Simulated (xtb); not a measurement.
# CH6BGaO (SMILES CB[O][GaH2]): GFN2-xTB

What is the vertical ionisation energy of CH6BGaO at GFN2-xTB? 

The results are computed with xtb 6.7.1.

3 further runs of the same task are left out: 3 set aside as unsound or not needed.

## (1) The system as given

CH6BGaO has 10 atoms, charge 0, and is taken as a singlet. SMILES: `CB[O][GaH2]`. Geometry: a GFN2-xTB relaxation, a rough one for these elements and not checked as a minimum. This is one conformer, not always the lowest.

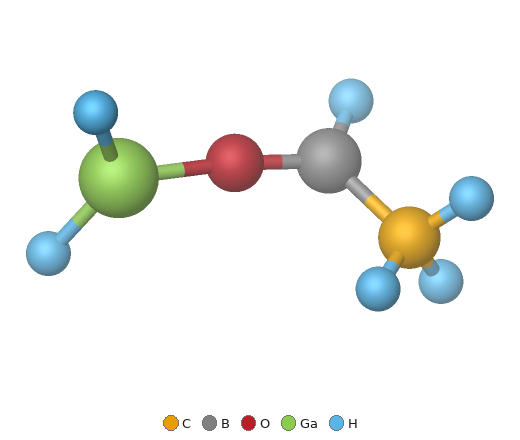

Viewed from a chosen angle; carbon amber, boron grey, oxygen red, gallium green, hydrogen blue.

## (2) Energy and gradient at GFN2-xTB

Input file .CHRG:

```
0
```

Input file .UHF:

```
0
```

Input file mol.xyz:

```xyz
10

C     -1.39041000    -0.38991000    -0.92762000
B     -0.25371000    -0.93103000     0.03783000
O      0.67875000    -0.10045000     0.52509000
Ga     1.77703000     1.11593000     1.03611000
H     -1.29033000     0.67619000    -1.12789000
H     -1.37453000    -0.91563000    -1.87921000
H     -2.37545000    -0.56188000    -0.49915000
H     -0.21651000    -2.07212000     0.33801000
H      1.45337000     1.80497000     2.38086000
H      2.99180000     1.37394000     0.11597000
```

The run is started by

```bash
$ xtb mol.xyz --json --grad --gfn 2 -P 1 | tee out.txt
```

The program printed:

```text
* xtb version 6.7.1
[...]
          :  # basis functions                  28          :
[...]
          :  # electrons                        22          :
[...]
          :  Hamiltonian                  GFN2-xTB          :
[...]
          :  net charge                          0          :
          :  unpaired electrons                  0          :
[...]
   *** convergence criteria satisfied after 11 iterations ***
[...]
         ::                     SUMMARY                     ::
         :::::::::::::::::::::::::::::::::::::::::::::::::::::
         :: total energy             -11.757421310423 Eh    ::
         :: gradient norm              0.000797818464 Eh/a0 ::
         :: HOMO-LUMO gap              4.140466138706 eV    ::
         ::.................................................::
         :: SCC energy               -11.861778192984 Eh    ::
         :: -> isotropic ES            0.060414399062 Eh    ::
         :: -> anisotropic ES          0.006462683039 Eh    ::
         :: -> anisotropic XC          0.001756607799 Eh    ::
         :: -> dispersion             -0.004404659715 Eh    ::
         :: repulsion energy           0.104356882560 Eh    ::
         :: add. restraining           0.000000000000 Eh    ::
         :: total charge               0.000000000000 e     ::
         :::::::::::::::::::::::::::::::::::::::::::::::::::::
[...]
        11        2.0000           -0.3929500             -10.6927 (HOMO)
        12                         -0.2407907              -6.5522 (LUMO)
[...]
     #   Z          covCN         q      C6AA      α(0)
     1   6 C        3.672    -0.197    24.659     7.117
     2   5 B        2.633     0.350    16.661     6.893
     3   8 O        1.546    -0.354    20.059     6.042
     4  31 Ga       2.584     0.228   212.956    32.726
     5   1 H        0.925     0.034     2.537     2.491
     6   1 H        0.925     0.044     2.392     2.418
     7   1 H        0.925     0.044     2.390     2.418
     8   1 H        0.935    -0.100     5.540     3.680
     9   1 H        0.907    -0.024     3.521     2.935
    10   1 H        0.907    -0.024     3.525     2.937
[...]
     #   Z sym  total        # sym  WBO       # sym  WBO       # sym  WBO
 ---------------------------------------------------------------------------
     1   6 C    3.976 --     2 B    1.014     5 H    0.980     6 H    0.967
                             7 H    0.967
     2   5 B    3.277 --     3 O    1.195     1 C    1.014     8 H    0.949
     3   8 O    2.524 --     2 B    1.195     4 Ga   1.192
     4  31 Ga   2.869 --     3 O    1.192     9 H    0.786    10 H    0.786
     5   1 H    0.999 --     1 C    0.980
     6   1 H    0.998 --     1 C    0.967
     7   1 H    0.998 --     1 C    0.967
     8   1 H    0.990 --     2 B    0.949
     9   1 H    0.999 --     4 Ga   0.786    10 H    0.158
    10   1 H    0.999 --     4 Ga   0.786     9 H    0.158
 ---------------------------------------------------------------------------
[...]
molecular dipole:
                 x           y           z       tot (Debye)
 q only:        0.100       0.240       0.016
   full:        0.190       0.421       0.038       1.178
molecular quadrupole (traceless):
[...]
          | TOTAL ENERGY              -11.757421310423 Eh   |
          | GRADIENT NORM               0.000797818464 Eh/α |
          | HOMO-LUMO GAP               4.140466138706 eV   |
           -------------------------------------------------
[...]
```

Standard error:

```text
normal termination of xtb
```

Run time: 0.038 s. Hardware: 1 thread of Intel Xeon Platinum 8488C (Sapphire Rapids), shared host.

## (3) The doublet cation: the energy at GFN2-xTB

Input file .CHRG:

```
1
```

Input file .UHF:

```
1
```

Input file struc.tmol:

```
$coord
     -2.627494100941     -0.736823113253     -1.752947747725  c
     -0.479442415079     -1.759391713810      0.071488339295  b
      1.282651607090     -0.189822989219      0.992276290780  o
      3.358100015244      2.108802074254      1.957964134986  ga
     -2.438370310388      1.277813908211     -2.131403198704  h
     -2.597485250082     -1.730289931491     -3.551192230658  h
     -4.488949922742     -1.061799314905     -0.943256795107  h
     -0.409144603243     -3.915739297360      0.638746327385  h
      2.746471257747      3.410898963166      4.499173341077  h
      5.653682619655      2.596370311668      0.219151538673  h
$end
```

The run is started by

```bash
$ xtb --gfn 2 --scc -- struc.tmol > out.txt 2> xtb.err
```

The program printed, cut to the lines that bear on the results:

```text
* xtb version 6.7.1
[...]
          :  # basis functions                  28          :
[...]
          :  # electrons                        21          :
[...]
          :  Hamiltonian                  GFN2-xTB          :
[...]
          :  net charge                          1          :
          :  unpaired electrons                  1          :
[...]
   *** convergence criteria satisfied after 21 iterations ***
[...]
         ::                     SUMMARY                     ::
         :::::::::::::::::::::::::::::::::::::::::::::::::::::
         :: total energy             -11.253429633829 Eh    ::
         :: gradient norm              0.075376889527 Eh/a0 ::
         :: HOMO-LUMO gap              4.912531244902 eV    ::
         ::.................................................::
         :: SCC energy               -11.357786516386 Eh    ::
         :: -> isotropic ES            0.140296029183 Eh    ::
         :: -> anisotropic ES         -0.005727279455 Eh    ::
         :: -> anisotropic XC          0.003638319802 Eh    ::
         :: -> dispersion             -0.003452595389 Eh    ::
         :: repulsion energy           0.104356882557 Eh    ::
         :: add. restraining           0.000000000000 Eh    ::
         :: total charge               1.000000000000 e     ::
         :::::::::::::::::::::::::::::::::::::::::::::::::::::
[...]
        11        1.2592           -0.6062234             -16.4962 (HOMO)
        12                         -0.4256912             -11.5836 (LUMO)
[...]
molecular dipole:
                 x           y           z       tot (Debye)
 q only:        0.776       0.333       0.488
   full:        0.883       0.412       0.542       2.835
molecular quadrupole (traceless):
[...]
          | TOTAL ENERGY              -11.253429633829 Eh   |
          | GRADIENT NORM               0.075376889527 Eh/α |
          | HOMO-LUMO GAP               4.912531244902 eV   |
           -------------------------------------------------
[...]
```

Standard error:

```text
normal termination of xtb
```

Run time: 0.047 s. Hardware: 1 thread of Intel Xeon Platinum 8488C (Sapphire Rapids), shared host.

## (4) Summary of results

At GFN2-xTB:

| quantity | value |
| --- | --- |
| singlet CH6BGaO: total energy | -11.75742 Eh |
| singlet CH6BGaO: dipole moment | 1.18 D |
| singlet CH6BGaO: HOMO energy | -10.69 eV |
| singlet CH6BGaO: LUMO energy | -6.55 eV |
| singlet CH6BGaO: HOMO–LUMO gap | 4.14 eV |
| singlet CH6BGaO: dispersion energy | -11.56 kJ/mol |
| singlet CH6BGaO: largest force on an atom | 0.027 eV/Å |
| singlet CH6BGaO: mean polarisability (D4 model) | 69.7 bohr³ |
| doublet cation: total energy | -11.25343 Eh |
| doublet cation: HOMO energy (partly filled) | -16.50 eV |
| doublet cation: LUMO energy | -11.58 eV |
| doublet cation: dispersion energy | -9.06 kJ/mol |
| doublet cation: mean polarisability (D4 model) | 64.3 bohr³ |
| vertical ionisation energy (to the doublet cation) | 13.714 eV |

What this shows: Removing an electron at fixed nuclei costs 13.71 eV (1323 kJ/mol). xTB total energies overstate such differences by several eV unless an empirical shift is taken off; none is applied here.
